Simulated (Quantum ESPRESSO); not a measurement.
# 1T-SnS2, 1 layer, rectangular cell: a series in strain along the first axis, part 4 of 7

Wanted: a table for 1T-SnS2, 1 layer, rectangular cell against strain along the first axis, and what can be fitted to it.

Quantum ESPRESSO 7.5; plane-wave DFT, PBE, GBRV ultrasoft pseudopotentials.

So far. Step 2 (Relaxing cell and ions of the reference):  The last row is no step: it is a fresh SCF in the final cell with a new plane-wave basis, +9 meV from the row before. Step 3 (Relaxing the ions, -4 %): The relaxation lowers the energy by 3 meV an atom.

## Step 6: Band structure, -4 %

Bands along a path place the edges.

The input, m0.bands.in:

```
&control
  prefix = 'm0.bands'
  outdir = './out'
  pseudo_dir = './pseudo'
  calculation = 'bands'
/
&system
  ibrav = 0
  nat = 6
  ntyp = 2
  ecutwfc = 40
  ecutrho = 200
  occupations = 'smearing'
  smearing = 'fd'
  degauss = 0.002
  nbnd = 32
/
&electrons
  conv_thr = 1e-07
  mixing_beta = 0.4
  electron_maxstep = 120
  mixing_mode = 'plain'
/
ATOMIC_SPECIES
  S   32.0600  s_pbe_v1.4.uspp.F.UPF
  Sn  118.7100  sn_pbe_v1.4.uspp.F.UPF
CELL_PARAMETERS angstrom
  3.53191386336000 0.00000000000000 0.00000000000000
  0.00000000000000 6.37218144800000 0.00000000000000
  0.00000000000000 0.00000000000000 16.81516684300000
ATOMIC_POSITIONS crystal
  S   0.500000000000 0.167795985200 0.410114308800
  S   0.000000000100 0.667795998000 0.410114330300
  Sn  0.000000000000 0.000000000000 0.500000000000
  Sn  0.500000000000 0.500000000000 0.500000000000
  S   0.000000000000 0.332204002000 0.589885669700
  S   0.500000000000 0.832204014800 0.589885691200
K_POINTS crystal_b
5
  0.0000000000 0.0000000000 0.0000000000 12
  0.5000000000 0.0000000000 0.0000000000 12
  0.5000000000 0.5000000000 0.0000000000 12
  0.0000000000 0.5000000000 0.0000000000 12
  0.0000000000 0.0000000000 0.0000000000 1
```

Command:

```
cp -r out/m0.scf.save out/m0.bands.save
cp out/m0.scf.xml out/m0.bands.xml
OMP_NUM_THREADS=1 mpirun -n 4 pw.x -nk 4 -in m0.bands.in > m0.bands.out
```

Log:

```text
[banner, memory and clock lines left out]
Program PWSCF v.7.5 starts

          URL

     Atomic positions and unit cell read from directory:
     ./out/m0.bands.save/

     Found identity + ( -0.5000 -0.5000  0.0000) symmetry
     This is a supercell, fractional translations are disabled
     Message from routine setup:
     using ibrav=0 with symmetry is DISCOURAGED, use correct ibrav instead

     G-vector sticks info

     bravais-lattice index     =            0
     lattice parameter (alat)  =       6.6743  a.u.
     unit-cell volume          =    2553.8537 (a.u.)^3
     number of atoms/cell      =            6
     number of atomic types    =            2
     number of electrons       =        52.00
     number of Kohn-Sham states=           32
     kinetic-energy cutoff     =      40.0000  Ry
     charge density cutoff     =     200.0000  Ry
     Exchange-correlation=  SLA  PW   PBX  PBC
                           (   1   4   3   4   0   0   0)

     celldm(1)=   6.674350  celldm(2)=   0.000000  celldm(3)=   0.000000
     celldm(4)=   0.000000  celldm(5)=   0.000000  celldm(6)=   0.000000

     crystal axes: (cart. coord. in units of alat)
               a(1) = (   1.000000   0.000000   0.000000 )
               a(2) = (   0.000000   1.804172   0.000000 )
               a(3) = (   0.000000   0.000000   4.760922 )

     reciprocal axes: (cart. coord. in units 2 pi/alat)
               b(1) = (  1.000000  0.000000  0.000000 )
               b(2) = (  0.000000  0.554271  0.000000 )
               b(3) = (  0.000000  0.000000  0.210043 )

     PseudoPot. # 1 for S  read from file:
     ./pseudo/s_pbe_v1.4.uspp.F.UPF
     Pseudo is Ultrasoft + core correction, Zval =  6.0
     Generated by new atomic code, or converted to UPF format
     Using radial grid of  907 points,  6 beta functions with:
                l(1) =   0
                l(2) =   0
                l(3) =   1
                l(4) =   1
                l(5) =   2
                l(6) =   2
     Q(r) pseudized with  8 coefficients,  rinner =    1.300   1.300   1.300
                                                       1.300   1.300

     PseudoPot. # 2 for Sn read from file:
     ./pseudo/sn_pbe_v1.4.uspp.F.UPF
     Pseudo is Ultrasoft + core correction, Zval = 14.0
     Generated by new atomic code, or converted to UPF format
     Using radial grid of  891 points,  6 beta functions with:
                l(1) =   0
                l(2) =   0
                l(3) =   1
                l(4) =   1
                l(5) =   2
                l(6) =   2
     Q(r) pseudized with  8 coefficients,  rinner =    1.350   1.350   1.350
                                                       1.350   1.350

     atomic species   valence    mass     pseudopotential
     S                 6.00    32.06000     S ( 1.00)
     Sn               14.00   118.71000     Sn( 1.00)

      4 Sym. Ops., with inversion, found

   Cartesian axes

     site n.     atom                  positions (alat units)
         1        S      tau(   1) = (   0.5000000   0.3027329   1.9525223  )
         2        S      tau(   2) = (   0.0000000   1.2048191   1.9525224  )
         3        Sn     tau(   3) = (   0.0000000   0.0000000   2.3804611  )
         4        Sn     tau(   4) = (   0.5000000   0.9020862   2.3804611  )
         5        S      tau(   5) = (   0.0000000   0.5993533   2.8083997  )
         6        S      tau(   6) = (   0.5000000   1.5014395   2.8083998  )

     number of k points=    49  Fermi-Dirac smearing, width (Ry)=  0.0020
                       cart. coord. in units 2pi/alat
        k(    1) = (   0.0000000   0.0000000   0.0000000), wk =   0.0408163
        k(    2) = (   0.0416667   0.0000000   0.0000000), wk =   0.0408163
        k(    3) = (   0.0833333   0.0000000   0.0000000), wk =   0.0408163
        k(    4) = (   0.1250000   0.0000000   0.0000000), wk =   0.0408163
        k(    5) = (   0.1666667   0.0000000   0.0000000), wk =   0.0408163
        k(    6) = (   0.2083333   0.0000000   0.0000000), wk =   0.0408163
        k(    7) = (   0.2500000   0.0000000   0.0000000), wk =   0.0408163
        k(    8) = (   0.2916667   0.0000000   0.0000000), wk =   0.0408163
        k(    9) = (   0.3333333   0.0000000   0.0000000), wk =   0.0408163
        k(   10) = (   0.3750000   0.0000000   0.0000000), wk =   0.0408163
        k(   11) = (   0.4166667   0.0000000   0.0000000), wk =   0.0408163
        k(   12) = (   0.4583333   0.0000000   0.0000000), wk =   0.0408163
        k(   13) = (   0.5000000   0.0000000   0.0000000), wk =   0.0408163
        k(   14) = (   0.5000000   0.0230946   0.0000000), wk =   0.0408163
        k(   15) = (   0.5000000   0.0461892   0.0000000), wk =   0.0408163
        k(   16) = (   0.5000000   0.0692838   0.0000000), wk =   0.0408163
        k(   17) = (   0.5000000   0.0923785   0.0000000), wk =   0.0408163
        k(   18) = (   0.5000000   0.1154731   0.0000000), wk =   0.0408163
        k(   19) = (   0.5000000   0.1385677   0.0000000), wk =   0.0408163
        k(   20) = (   0.5000000   0.1616623   0.0000000), wk =   0.0408163
        k(   21) = (   0.5000000   0.1847569   0.0000000), wk =   0.0408163
        k(   22) = (   0.5000000   0.2078515   0.0000000), wk =   0.0408163
        k(   23) = (   0.5000000   0.2309462   0.0000000), wk =   0.0408163
        k(   24) = (   0.5000000   0.2540408   0.0000000), wk =   0.0408163
        k(   25) = (   0.5000000   0.2771354   0.0000000), wk =   0.0408163
        k(   26) = (   0.4583333   0.2771354   0.0000000), wk =   0.0408163
        k(   27) = (   0.4166667   0.2771354   0.0000000), wk =   0.0408163
        k(   28) = (   0.3750000   0.2771354   0.0000000), wk =   0.0408163
        k(   29) = (   0.3333333   0.2771354   0.0000000), wk =   0.0408163
        k(   30) = (   0.2916667   0.2771354   0.0000000), wk =   0.0408163
        k(   31) = (   0.2500000   0.2771354   0.0000000), wk =   0.0408163
        k(   32) = (   0.2083333   0.2771354   0.0000000), wk =   0.0408163
        k(   33) = (   0.1666667   0.2771354   0.0000000), wk =   0.0408163
        k(   34) = (   0.1250000   0.2771354   0.0000000), wk =   0.0408163
        k(   35) = (   0.0833333   0.2771354   0.0000000), wk =   0.0408163
        k(   36) = (   0.0416667   0.2771354   0.0000000), wk =   0.0408163
        k(   37) = (   0.0000000   0.2771354   0.0000000), wk =   0.0408163
        k(   38) = (   0.0000000   0.2540408   0.0000000), wk =   0.0408163
        k(   39) = (   0.0000000   0.2309462   0.0000000), wk =   0.0408163
        k(   40) = (   0.0000000   0.2078515   0.0000000), wk =   0.0408163
        k(   41) = (   0.0000000   0.1847569   0.0000000), wk =   0.0408163
[...]
-2.3591  -2.3591  -0.3544  -0.3544   2.7899   2.7899   4.0372   4.0372

          k = 0.3750 0.2771 0.0000 ( 10896 PWs)   bands (ev):

   -22.8757 -22.8757 -22.7783 -22.7783 -22.7692 -22.7692 -22.7055 -22.7055
   -22.7004 -22.7004 -13.9169 -13.9169 -12.9995 -12.9995  -8.4187  -8.4187
    -6.1890  -6.1890  -4.3426  -4.3426  -4.1966  -4.1966  -2.6545  -2.6545
    -2.3666  -2.3666  -0.1525  -0.1525   2.9371   2.9371   4.0298   4.0298

          k = 0.3333 0.2771 0.0000 ( 10872 PWs)   bands (ev):

   -22.8679 -22.8679 -22.7751 -22.7751 -22.7719 -22.7719 -22.7119 -22.7118
   -22.7035 -22.7035 -14.0866 -14.0866 -13.0257 -13.0257  -8.2322  -8.2322
    -6.0037  -6.0037  -4.4331  -4.4331  -4.1271  -4.1271  -2.7233  -2.7233
    -2.3621  -2.3621   0.1077   0.1077   3.1125   3.1125   4.0177   4.0177

          k = 0.2917 0.2771 0.0000 ( 10878 PWs)   bands (ev):

   -22.8594 -22.8594 -22.7776 -22.7776 -22.7688 -22.7688 -22.7197 -22.7197
   -22.7058 -22.7058 -14.2568 -14.2568 -13.0737 -13.0737  -8.0367  -8.0367
    -5.7844  -5.7844  -4.5482  -4.5482  -3.9727  -3.9727  -2.8100  -2.8100
    -2.3581  -2.3581   0.4008   0.4008   3.2889   3.2889   3.9938   3.9938

          k = 0.2500 0.2771 0.0000 ( 10874 PWs)   bands (ev):

   -22.8517 -22.8517 -22.7817 -22.7817 -22.7637 -22.7637 -22.7271 -22.7271
   -22.7083 -22.7083 -14.4177 -14.4177 -13.1361 -13.1361  -7.8589  -7.8589
    -5.5316  -5.5316  -4.6598  -4.6598  -3.7549  -3.7549  -2.8892  -2.8892
    -2.3629  -2.3629   0.6908   0.6908   3.4420   3.4420   3.9733   3.9733

          k = 0.2083 0.2771 0.0000 ( 10922 PWs)   bands (ev):

   -22.8466 -22.8466 -22.7843 -22.7843 -22.7585 -22.7585 -22.7331 -22.7331
   -22.7111 -22.7111 -14.5622 -14.5622 -13.2042 -13.2042  -7.7180  -7.7180
    -5.2567  -5.2567  -4.7418  -4.7418  -3.5208  -3.5208  -2.9198  -2.9198
    -2.3768  -2.3768   0.9289   0.9289   3.5741   3.5741   3.9505   3.9505

          k = 0.1667 0.2771 0.0000 ( 10936 PWs)   bands (ev):

   -22.8454 -22.8454 -22.7836 -22.7836 -22.7538 -22.7538 -22.7373 -22.7373
   -22.7142 -22.7142 -14.6857 -14.6857 -13.2704 -13.2704  -7.6203  -7.6203
    -5.0594  -5.0594  -4.6954  -4.6954  -3.3732  -3.3732  -2.8263  -2.8263
    -2.3880  -2.3880   1.0623   1.0623   3.7136   3.7136   3.8928   3.8928

          k = 0.1250 0.2771 0.0000 ( 10944 PWs)   bands (ev):

   -22.8478 -22.8478 -22.7799 -22.7799 -22.7509 -22.7509 -22.7389 -22.7389
   -22.7175 -22.7175 -14.7846 -14.7846 -13.3281 -13.3281  -7.5599  -7.5599
    -5.0533  -5.0533  -4.4294  -4.4294  -3.3388  -3.3388  -2.6671  -2.6671
    -2.3353  -2.3353   1.0646   1.0646   3.6634   3.6634   3.9928   3.9928

          k = 0.0833 0.2771 0.0000 ( 10942 PWs)   bands (ev):

   -22.8514 -22.8514 -22.7750 -22.7750 -22.7506 -22.7506 -22.7375 -22.7375
   -22.7210 -22.7210 -14.8568 -14.8568 -13.3726 -13.3726  -7.5265  -7.5265
    -5.0928  -5.0928  -4.1353  -4.1353  -3.3221  -3.3221  -2.6464  -2.6464
    -2.1384  -2.1384   0.9679   0.9679   3.4374   3.4374   4.1958   4.1958

          k = 0.0417 0.2771 0.0000 ( 10942 PWs)   bands (ev):

   -22.8543 -22.8543 -22.7710 -22.7710 -22.7514 -22.7514 -22.7349 -22.7349
   -22.7242 -22.7242 -14.9007 -14.9007 -13.4006 -13.4006  -7.5106  -7.5106
    -5.1228  -5.1228  -3.9322  -3.9322  -3.2731  -3.2731  -2.7028  -2.7028
    -1.9433  -1.9433   0.8520   0.8520   3.2435   3.2435   4.1222   4.1222

          k = 0.0000 0.2771 0.0000 ( 10932 PWs)   bands (ev):

   -22.8554 -22.8554 -22.7694 -22.7694 -22.7519 -22.7519 -22.7334 -22.7334
   -22.7259 -22.7259 -14.9155 -14.9155 -13.4102 -13.4102  -7.5060  -7.5060
    -5.1335  -5.1335  -3.8654  -3.8654  -3.2333  -3.2333  -2.7406  -2.7406
    -1.8664  -1.8664   0.8011   0.8011   3.1688   3.1688   4.0969   4.0969

          k = 0.0000 0.2540 0.0000 ( 10940 PWs)   bands (ev):

   -22.8600 -22.8508 -22.7723 -22.7668 -22.7547 -22.7490 -22.7346 -22.7318
   -22.7296 -22.7220 -15.0169 -14.8077 -13.4663 -13.3551  -7.6255  -7.4051
    -5.3263  -4.9228  -3.9965  -3.7136  -3.3265  -3.1358  -2.7695  -2.7123
    -1.8883  -1.8460   0.6695   0.9241   3.1307   3.1956   4.0336   4.1182

          k = 0.0000 0.2309 0.0000 ( 10928 PWs)   bands (ev):

   -22.8647 -22.8464 -22.7756 -22.7648 -22.7574 -22.7463 -22.7354 -22.7331
   -22.7297 -22.7182 -15.1112 -14.6944 -13.5221 -13.3028  -7.7607  -7.3238
    -5.5029  -4.6940  -4.1036  -3.5459  -3.4143  -3.0350  -2.7971  -2.6862
    -1.9108  -1.8278   0.5357   1.0304   3.0873   3.2088   3.9183   4.1115

          k = 0.0000 0.2079 0.0000 ( 10910 PWs)   bands (ev):

   -22.8693 -22.8422 -22.7791 -22.7633 -22.7600 -22.7441 -22.7360 -22.7359
   -22.7272 -22.7146 -15.1978 -14.5767 -13.5762 -13.2550  -7.9066  -7.2613
    -5.6657  -4.4486  -4.1857  -3.4960  -3.3690  -2.9320  -2.8198  -2.6637
    -1.9332  -1.8127   0.4046   1.1102   3.0472   3.2092   3.7520   4.0889

          k = 0.0000 0.1848 0.0000 ( 10940 PWs)   bands (ev):

   -22.8736 -22.8384 -22.7826 -22.7623 -22.7622 -22.7439 -22.7368 -22.7361
   -22.7245 -22.7111 -15.2764 -14.4558 -13.6273 -13.2137  -8.0574  -7.2151
    -5.8160  -4.2435  -4.1901  -3.5709  -3.1953  -2.8292  -2.8283  -2.6457
    -1.9549  -1.8015   0.2801   1.1534   3.0180   3.1991   3.5494   4.0598

          k = 0.0000 0.1617 0.0000 ( 10930 PWs)   bands (ev):

   -22.8778 -22.8350 -22.7860 -22.7645 -22.7615 -22.7458 -22.7362 -22.7352
   -22.7218 -22.7078 -15.3464 -14.3335 -13.6746 -13.1806  -8.2069  -7.1824
    -5.9546  -4.2794  -3.9241  -3.6384  -3.0556  -2.7980  -2.7253  -2.6329
    -1.9753  -1.7952   0.1653   1.1528   2.9928   3.1819   3.3422   4.0312

          k = 0.0000 0.1386 0.0000 ( 10936 PWs)   bands (ev):

   -22.8815 -22.8319 -22.7891 -22.7664 -22.7611 -22.7483 -22.7361 -22.7330
   -22.7190 -22.7049 -15.4076 -14.2116 -13.7172 -13.1576  -8.3489  -7.1602
    -6.0805  -4.2971  -3.6978  -3.6588  -2.9924  -2.6870  -2.6254  -2.6248
    -1.9940  -1.7943   0.0626   1.1081   2.9055   3.1608   3.2154   4.0084

          k = 0.0000 0.1155 0.0000 ( 10932 PWs)   bands (ev):

   -22.8848 -22.8293 -22.7919 -22.7680 -22.7608 -22.7506 -22.7360 -22.7309
   -22.7165 -22.7024 -15.4598 -14.0928 -13.7544 -13.1456  -8.4782  -7.1458
    -6.1923  -4.3013  -3.7489  -3.4092  -2.9676  -2.6230  -2.5332  -2.5288
    -2.0105  -1.7992  -0.0261   1.0270   2.7110   3.1387   3.2240   3.9954

          k = 0.0000 0.0924 0.0000 ( 10910 PWs)   bands (ev):

   -22.8876 -22.8272 -22.7943 -22.7694 -22.7607 -22.7526 -22.7359 -22.7289
   -22.7143 -22.7002 -15.5027 -13.9804 -13.7856 -13.1451  -8.5902  -7.1369
    -6.2879  -4.2964  -3.7911  -3.2133  -2.9146  -2.6245  -2.4397  -2.3824
    -2.0244  -1.8099  -0.0997   0.9236   2.4931   3.1178   3.2883   3.9948

          k = 0.0000 0.0693 0.0000 ( 10900 PWs)   bands (ev):

   -22.8899 -22.8255 -22.7963 -22.7705 -22.7607 -22.7542 -22.7358 -22.7273
   -22.7125 -22.6985 -15.5362 -13.8791 -13.8103 -13.1547  -8.6810  -7.1318
    -6.3650  -4.2869  -3.8243  -3.1249  -2.7798  -2.6285  -2.3608  -2.2550
    -2.0356  -1.8253  -0.1572   0.8151   2.2950   3.0998   3.3666   3.9554

          k = 0.0000 0.0462 0.0000 ( 10921 PWs)   bands (ev):

   -22.8915 -22.8244 -22.7977 -22.7712 -22.7606 -22.7554 -22.7357 -22.7261
   -22.7111 -22.6973 -15.5602 -13.8282 -13.7954 -13.1708  -8.7479  -7.1290
    -6.4217  -4.2769  -3.8481  -3.1026  -2.6332  -2.6164  -2.2963  -2.1633
    -2.0437  -1.8429  -0.1984   0.7195   2.1374   3.0860   3.4391   3.9060

          k = 0.0000 0.0231 0.0000 ( 10911 PWs)   bands (ev):

   -22.8925 -22.8237 -22.7986 -22.7717 -22.7606 -22.7561 -22.7356 -22.7254
   -22.7103 -22.6965 -15.5746 -13.8391 -13.7382 -13.1865  -8.7888  -7.1277
    -6.4565  -4.2696  -3.8625  -3.0978  -2.6369  -2.4927  -2.2527  -2.1124
    -2.0486  -1.8579  -0.2231   0.6536   2.0357   3.0774   3.4908   3.8755

          k = 0.0000 0.0000 0.0000 ( 10911 PWs)   bands (ev):

   -22.8929 -22.8234 -22.7989 -22.7719 -22.7606 -22.7564 -22.7356 -22.7252
   -22.7100 -22.6962 -15.5794 -13.8427 -13.7176 -13.1932  -8.8025  -7.1274
    -6.4682  -4.2669  -3.8673  -3.0971  -2.6383  -2.4461  -2.2370  -2.0973
    -2.0503  -1.8640  -0.2313   0.6301   2.0004   3.0744   3.5097   3.8652

     XML data file, pseudopotentials, collected wavefunctions

                                        0.00s GPU  (     812 calls)
```

It took 1.8 min on 4 MPI ranks of Arm Neoverse V1, shared host; peak memory 0.54 GiB; 7.1 min of CPU time.

Read from the output:

* conduction bottom, on the run's zero: -0.5249 eV

Band numbers count within the set of bands kept for display. The electronic bands at the labelled points (eV, zero at the highest filled level of the SCF mesh; v1 is the highest filled band, c1 the lowest empty one):

```tsv
point	v4	v3	v2	v1	c1	c2	c3	c4
Γ	-0.44	-0.30	-0.26	-0.07	1.56	2.42	3.79	4.87
X	-1.31	-1.31	-0.66	-0.66	2.38	2.38	5.37	5.37
S	-0.83	-0.83	-0.54	-0.54	1.27	1.27	4.45	4.45
Y	-0.95	-0.95	-0.07	-0.07	2.60	2.60	4.96	4.96
Γ	-0.44	-0.30	-0.26	-0.07	1.56	2.42	3.79	4.87
```

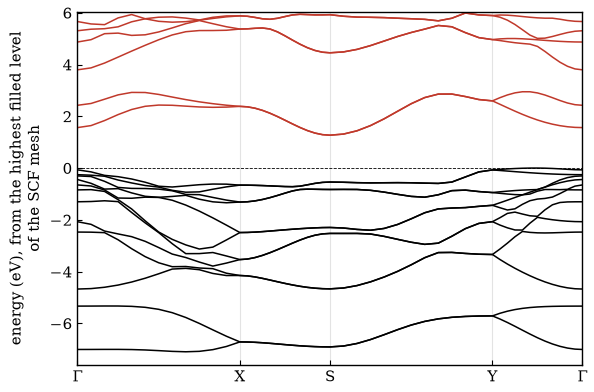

Electronic bands along the path; lines of filled and empty bands in two colours.

Along this path the valence top lies between Y and Γ and the conduction bottom at S.

(Part 4 of 7 ends here.)

[Logs are printed without paths, hosts, clocks, repeated set-up lines and the standing remarks that a program may print on its own settings, such as how far it seeks lower states.]

[Hosts, paths, dates, database ids (printed as entryN), source tags and the programs' standing remarks are cut or masked in the printed files.]

[Maps of the electrostatic potential energy from the unnamed code leave out the sawtooth potential of an applied field or a dipole correction, so their vacuum need not be flat; planar profiles and work functions include it.]
